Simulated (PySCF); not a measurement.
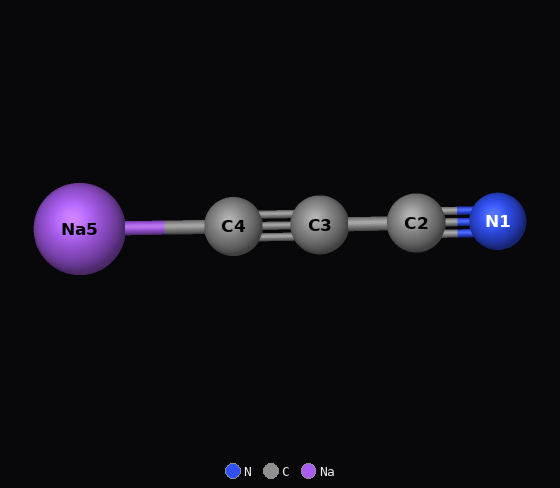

The computed structure is the end point of a GFN2-xTB optimisation. No frequency run is at hand to confirm it as a minimum. Method: B3LYP/pcJ-1 indirect spin-spin coupling, non-relativistic, gas phase (PySCF 2.14.0). Isotopes: 13C, 15N.

Give the spin–spin coupling constants of these pairs, with the number of bonds between them: N1/C2, C2/C3, C3/C4, N1/C3, C2/C4, N1/C4.

```
  pair  bonds apart  J (Hz)
N1, C2            1   −25.1
C2, C3            1   148.5
C3, C4            1   113.6
N1, C3            2     4.9
C2, C4            2     7.1
N1, C4            3   −10.9
```

The geometry is semi-empirical. Around Na such bond lengths and angles can be off by a tenth of an ångström or more and by several degrees, and values that hang on the shape move with them.

The B3LYP/pcJ-1 indirect spin-spin coupling run behind this (5 atoms in its input) took 5.7 s (wall time) on one thread (processor not recorded).
